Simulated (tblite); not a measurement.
## Geometry relaxation, with input and output: C3H13N3Si2 (part 1 of 2)

C3H13N3Si2, computed with GFN2-xTB geometry optimisation, gas phase (tblite 0.8.0).

It belongs to a series of runs on one base structure; here: H on C replaced by NHSiH3.

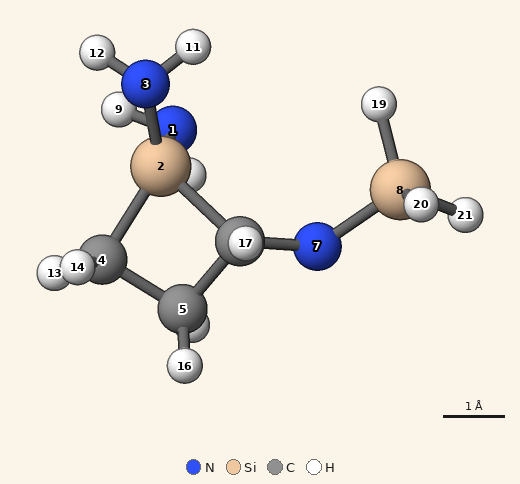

Fig. 1: The input geometry (ball-and-stick view, seen at a tilt; atoms are numbered from 1 in the order of the input). Bond lengths as drawn: C–C 1.57 to 1.58 Å, C–H 1.09 to 1.11 Å, C–N 1.48 Å, C–Si 1.84 to 1.90 Å, H–N 1.01 to 1.02 Å, H–Si 1.47 to 1.48 Å and N–Si 1.66 to 1.71 Å.

The input
```
{"job": {"kind": "relax", "xc": "GFN2-xTB", "basis": "xTB"}, "charge": 0, "multiplicity": 1}
N     -0.571100     1.500500    -1.345600
Si    -0.728500     0.898200     0.194400
N     -0.365900     2.203800     1.157500
C     -2.117200    -0.251700     0.563500
C     -1.189700    -1.449600     0.132900
C      0.158100    -0.745400     0.537300
N      1.212500    -1.204400    -0.391100
Si     2.868700    -0.800100    -0.208100
H     -1.337700     2.140200    -1.545700
H     -0.675800     0.750900    -2.019600
H      0.558900     2.530200     0.923100
H     -0.989400     2.983200     0.930800
H     -3.034900    -0.151600    -0.008900
H     -2.389600    -0.302400     1.627800
H     -1.292900    -1.679700    -0.943800
H     -1.387300    -2.384700     0.674000
H      0.397200    -0.882800     1.606000
H      0.979700    -1.071400    -1.368100
H      2.982100     0.664500    -0.360200
H      3.320500    -1.239800     1.132800
H      3.593200    -1.491000    -1.289500
```

The first line tells a small driver script what to run in tblite; the rest is the geometry in Å.

Command:
```bash
OMP_NUM_THREADS=1 python <driver script> task.json out
```

Log
```
step      E/eV     max force
  0    -687.47463    3.167
  1    -687.77415    1.298
  2    -687.91962    0.959
  3    -688.03054    0.605
  4    -688.08168    0.506
  5    -688.14071    0.480
  6    -688.18227    0.458
  7    -688.21867    0.473
  8    -688.24524    0.375
  9    -688.26197    0.221
 10    -688.27016    0.160
 11    -688.27569    0.189
 12    -688.28201    0.245
 13    -688.29012    0.267
 14    -688.29960    0.203
 15    -688.30913    0.193
 16    -688.31764    0.255
 17    -688.32494    0.236
 18    -688.33114    0.188
 19    -688.33633    0.171
 20    -688.34071    0.152
 21    -688.34408    0.131
 22    -688.34635    0.083
 23    -688.34805    0.086
 24    -688.34979    0.123
 25    -688.35189    0.129
 26    -688.35417    0.102
 27    -688.35623    0.098
 28    -688.35806    0.097
 29    -688.35991    0.118
 30    -688.36173    0.107
 31    -688.36299    0.070
 32    -688.36379    0.061
 33    -688.36449    0.077
 34    -688.36538    0.090
 35    -688.36626    0.081
 36    -688.36690    0.049
 37    -688.36734    0.048
 38    -688.36775    0.050
 39    -688.36830    0.056
 40    -688.36899    0.054
 41    -688.36981    0.071
 42    -688.37078    0.100
 43    -688.37188    0.093
 44    -688.37296    0.071
 45    -688.37385    0.066
 46    -688.37462    0.081
 47    -688.37547    0.097
 48    -688.37653    0.080
 49    -688.37756    0.069
 50    -688.37833    0.078
 51    -688.37895    0.072
 52    -688.37961    0.063
 53    -688.38035    0.064
 54    -688.38098    0.059
 55    -688.38143    0.060
 56    -688.38182    0.054
 57    -688.38229    0.048
 58    -688.38284    0.051
 59    -688.38324    0.034
 60    -688.38347    0.036
 61    -688.38366    0.033
 62    -688.38389    0.030
 63    -688.38413    0.027
 64    -688.38432    0.032
 65    -688.38449    0.036
 66    -688.38471    0.037
 67    -688.38502    0.039
 68    -688.38536    0.037
 69    -688.38562    0.033
 70    -688.38579    0.033
 71    -688.38596    0.028
 72    -688.38617    0.031
 73    -688.38635    0.022
 74    -688.38648    0.025
 75    -688.38656    0.024
 76    -688.38666    0.022
 77    -688.38680    0.025
 78    -688.38692    0.022
 79    -688.38701    0.026
 80    -688.38707    0.025
 81    -688.38714    0.018
 82    -688.38722    0.021
 83    -688.38729    0.016
 84    -688.38732    0.015
 85    -688.38735    0.013
 86    -688.38738    0.015
 87    -688.38742    0.017
 88    -688.38746    0.012
 89    -688.38748    0.012
 90    -688.38751    0.012
 91    -688.38754    0.016
 92    -688.38760    0.022
 93    -688.38769    0.022
 94    -688.38779    0.021
 95    -688.38789    0.023
 96    -688.38798    0.022
 97    -688.38808    0.019
 98    -688.38817    0.020
 99    -688.38823    0.016
100    -688.38829    0.016
101    -688.38836    0.016
102    -688.38842    0.017
103    -688.38848    0.015
104    -688.38851    0.011
105    -688.38853    0.007
```

Trajectory as extended XYZ (Å, eV, eV/Å), 11 of the 106 frames kept, from step=0 to step=105
```
21
Properties=species:S:1:pos:R:3:forces:R:3 step=0 energy=-687.47463
N    -0.5711    1.5005   -1.3456   -0.6380   0.2440  -3.0920
Si   -0.7285    0.8982    0.1944    0.5360  -1.5510   1.5610
N    -0.3659    2.2038    1.1575    0.1080   2.5490   1.3510
C    -2.1172   -0.2517    0.5635   -0.9290  -1.2550   0.1470
C    -1.1897   -1.4496    0.1329   -0.5080   0.3300   1.2700
C     0.1581   -0.7454    0.5373   -0.1110  -0.9210  -1.9710
N     1.2125   -1.2044   -0.3911    0.2090   0.0140   0.8010
Si    2.8687   -0.8001   -0.2081    0.2060   0.1110   0.4300
H    -1.3377    2.1402   -1.5457    0.3660   0.1660  -0.2430
H    -0.6758    0.7509   -2.0196    0.2710   0.2240  -0.4390
H     0.5589    2.5302    0.9231    0.2160   0.1790   0.3390
H    -0.9894    2.9832    0.9308    0.2840  -0.1720   0.4970
H    -3.0349   -0.1516   -0.0089   -0.1420  -0.2060  -0.0060
H    -2.3896   -0.3024    1.6278    0.1050  -0.1710  -0.4450
H    -1.2929   -1.6797   -0.9438    0.3350   0.3700   0.5340
H    -1.3873   -2.3847    0.6740    0.0290   0.2330  -0.0770
H     0.3972   -0.8828    1.6060    0.1850  -0.2860  -0.8040
H     0.9797   -1.0714   -1.3681   -0.6050  -0.0520   0.2670
H     2.9821    0.6645   -0.3602    0.3190  -0.0160   0.0750
H     3.3205   -1.2398    1.1328   -0.1150   0.1280  -0.3220
H     3.5932   -1.4910   -1.2895   -0.1210   0.0850   0.1280
21
Properties=species:S:1:pos:R:3:forces:R:3 step=10 energy=-688.27016
N    -0.6756    1.4239   -1.4450    0.0600   0.0270  -0.0130
Si   -0.7097    0.9214    0.2206    0.0580   0.1030  -0.0930
N    -0.3357    2.3088    1.1885   -0.0300  -0.0330   0.0340
C    -2.1409   -0.2966    0.5898    0.0010   0.0840  -0.0070
C    -1.2151   -1.4557    0.1936    0.0260  -0.0470   0.0000
C     0.1510   -0.7899    0.4531   -0.0280   0.0050  -0.0590
N     1.2116   -1.2334   -0.4173    0.0720   0.1110  -0.0350
Si    2.8494   -0.7669   -0.1833    0.0810   0.0260  -0.0740
H    -1.2772    2.1921   -1.6958    0.0280   0.0710  -0.0400
H    -0.6655    0.7611   -2.2015   -0.0140  -0.1210   0.0340
H     0.6005    2.6689    1.0811    0.0520  -0.1360   0.0510
H    -0.9607    3.0912    1.0760   -0.1320  -0.0250   0.0710
H    -3.0464   -0.2413   -0.0066   -0.0660   0.0320  -0.0500
H    -2.4413   -0.3683    1.6293    0.0300   0.0060   0.0790
H    -1.3046   -1.6596   -0.8775   -0.0260  -0.0390   0.0780
H    -1.3965   -2.3843    0.7300    0.0570  -0.0480   0.0640
H     0.4753   -0.9837    1.4803   -0.0330   0.1200  -0.1000
H     0.9084   -1.1712   -1.3811   -0.0080  -0.0960   0.0180
H     3.1004    0.6850   -0.3148    0.0070  -0.0750   0.0720
H     3.3021   -1.2179    1.1354   -0.1260   0.0290  -0.0280
H     3.5616   -1.4668   -1.2551   -0.0070   0.0080  -0.0010
21
Properties=species:S:1:pos:R:3:forces:R:3 step=21 energy=-688.34408
N    -0.6465    1.4277   -1.5056   -0.0440   0.0100  -0.0860
Si   -0.7344    0.9511    0.1599    0.0520   0.0230  -0.0380
N    -0.3790    2.2579    1.2309   -0.0030   0.0210   0.0030
C    -2.1361   -0.2839    0.5858   -0.0060   0.1310   0.0070
C    -1.2023   -1.4490    0.2139   -0.0430   0.0240   0.0510
C     0.1529   -0.7408    0.3775    0.0330   0.1100   0.0220
N     1.2171   -1.2046   -0.4756   -0.0270   0.0130  -0.0090
Si    2.8498   -0.7534   -0.2136   -0.0280  -0.0330   0.0250
H    -1.1794    2.2252   -1.8170    0.0320   0.0270   0.0170
H    -0.7083    0.7004   -2.2005    0.0120   0.0150  -0.0290
H     0.5724    2.5924    1.2055   -0.0250  -0.0430   0.0250
H    -0.9980    3.0542    1.2129   -0.0210  -0.0680   0.0100
H    -3.0571   -0.2428    0.0084   -0.0040  -0.0750  -0.0030
H    -2.4076   -0.3166    1.6374    0.0100   0.0020  -0.0070
H    -1.3487   -1.7287   -0.8296    0.0230  -0.0380  -0.0410
H    -1.3213   -2.3404    0.8231   -0.0260  -0.0840   0.0680
H     0.4989   -0.8495    1.4058    0.0440  -0.0440   0.0440
H     0.8991   -1.2969   -1.4296    0.0380   0.0490  -0.0200
H     3.1696    0.6891   -0.2563   -0.0450  -0.0470  -0.0530
H     3.1739   -1.2161    1.1388    0.0200  -0.0260  -0.0260
H     3.5761   -1.4581   -1.2724    0.0050   0.0330   0.0390
21
Properties=species:S:1:pos:R:3:forces:R:3 step=32 energy=-688.36379
N    -0.6424    1.4375   -1.5555    0.0050   0.0030  -0.0120
Si   -0.7389    0.9551    0.1073    0.0320   0.0100  -0.0030
N    -0.4052    2.2138    1.2353   -0.0160   0.0010   0.0150
C    -2.1350   -0.2679    0.5738    0.0260   0.0060  -0.0140
C    -1.1940   -1.4444    0.2527   -0.0160  -0.0010   0.0020
C     0.1616   -0.7207    0.3719   -0.0310  -0.0180   0.0170
N     1.2114   -1.2013   -0.4926   -0.0420  -0.0240   0.0170
Si    2.8467   -0.7737   -0.2123   -0.0380   0.0010  -0.0290
H    -1.1204    2.2680   -1.8668    0.0060   0.0320   0.0320
H    -0.7287    0.7204   -2.2578    0.0080   0.0050  -0.0260
H     0.5448    2.5454    1.2802   -0.0140   0.0050  -0.0130
H    -1.0385    2.9958    1.2706   -0.0040   0.0130  -0.0050
H    -3.0658   -0.2818    0.0096    0.0300  -0.0030   0.0160
H    -2.3855   -0.2488    1.6319   -0.0270  -0.0180  -0.0320
H    -1.3345   -1.7663   -0.7813   -0.0160  -0.0510   0.0290
H    -1.3152   -2.3112    0.9018    0.0360   0.0060  -0.0060
H     0.5337   -0.8089    1.3941    0.0050   0.0200   0.0100
H     0.8989   -1.2547   -1.4514    0.0110   0.0190  -0.0010
H     3.1362    0.6703   -0.2854    0.0240   0.0130   0.0370
H     3.1603   -1.2547    1.1356    0.0200   0.0200  -0.0270
H     3.6016   -1.4551   -1.2621    0.0020  -0.0370  -0.0080
21
Properties=species:S:1:pos:R:3:forces:R:3 step=42 energy=-688.37078
N    -0.6289    1.4542   -1.5676   -0.0080   0.0190   0.0220
Si   -0.7426    0.9520    0.0891    0.0590  -0.0060  -0.0080
N    -0.4261    2.2004    1.2339   -0.0140  -0.0060   0.0030
C    -2.1340   -0.2720    0.5610    0.0070  -0.0080  -0.0060
C    -1.1875   -1.4544    0.2815   -0.0270  -0.0240  -0.0200
C     0.1633   -0.7159    0.3700   -0.0460  -0.0840   0.0280
N     1.2026   -1.2072   -0.5009   -0.0050   0.0360   0.0130
Si    2.8401   -0.7837   -0.2257    0.0160  -0.0040  -0.0070
H    -1.0794    2.3102   -1.8486    0.0040   0.0330  -0.0040
H    -0.7321    0.7661   -2.2967    0.0030   0.0010   0.0260
H     0.5199    2.5397    1.2961    0.0070   0.0010  -0.0190
H    -1.0654    2.9766    1.2755   -0.0230   0.0290  -0.0050
H    -3.0545   -0.2947   -0.0177   -0.0050  -0.0340   0.0180
H    -2.3982   -0.2336    1.6144   -0.0570   0.0060  -0.0110
H    -1.3367   -1.8293   -0.7326    0.0230   0.0020  -0.0120
H    -1.2928   -2.2971    0.9654    0.0110   0.0490   0.0160
H     0.5422   -0.7879    1.3913    0.0400   0.0240  -0.0190
H     0.8899   -1.2236   -1.4617    0.0040  -0.0180   0.0180
H     3.1435    0.6574   -0.2739    0.0140   0.0310  -0.0250
H     3.1812   -1.2572    1.1147   -0.0150  -0.0350   0.0420
H     3.5862   -1.4830   -1.2679    0.0130  -0.0110  -0.0500
21
Properties=species:S:1:pos:R:3:forces:R:3 step=52 energy=-688.37961
N    -0.6146    1.5032   -1.5556    0.0180  -0.0350   0.0350
Si   -0.7525    0.9456    0.0805    0.0130  -0.0020  -0.0140
N    -0.4650    2.1946    1.2340   -0.0180  -0.0260   0.0130
C    -2.1440   -0.2894    0.5320    0.0010  -0.0150   0.0020
C    -1.1741   -1.4703    0.3308    0.0030  -0.0110   0.0030
C     0.1716   -0.7123    0.3776   -0.0350  -0.0450   0.0260
N     1.2014   -1.2009   -0.5066   -0.0190   0.0200   0.0110
Si    2.8482   -0.8045   -0.2449   -0.0110  -0.0110  -0.0210
H    -1.0058    2.3964   -1.8063   -0.0100   0.0100  -0.0020
H    -0.7319    0.8518   -2.3143   -0.0080  -0.0040  -0.0060
H     0.4753    2.5489    1.2914    0.0360   0.0110   0.0050
H    -1.1129    2.9640    1.2590   -0.0410   0.0400   0.0090
H    -3.0414   -0.3506   -0.0793    0.0210   0.0040  -0.0530
H    -2.4683   -0.2206    1.5672    0.0160   0.0050   0.0150
H    -1.3154   -1.9253   -0.6514    0.0370   0.0390   0.0000
H    -1.2712   -2.2573    1.0783    0.0250   0.0130   0.0030
H     0.5846   -0.7648    1.3874   -0.0280   0.0400  -0.0110
H     0.8844   -1.2185   -1.4655   -0.0280  -0.0120   0.0120
H     3.1833    0.6317   -0.2938    0.0030  -0.0080  -0.0100
H     3.1863   -1.2946    1.0929   -0.0040  -0.0150  -0.0120
H     3.5531   -1.5101   -1.3138    0.0290   0.0010  -0.0040
```

Time and hardware: the GFN2-xTB geometry optimisation behind this (21 atoms in its input) took 1.6 s (wall time) on one thread of Arm Neoverse N1, with a peak memory of 0.18 GiB. The host was shared with other jobs, which can slow a run.
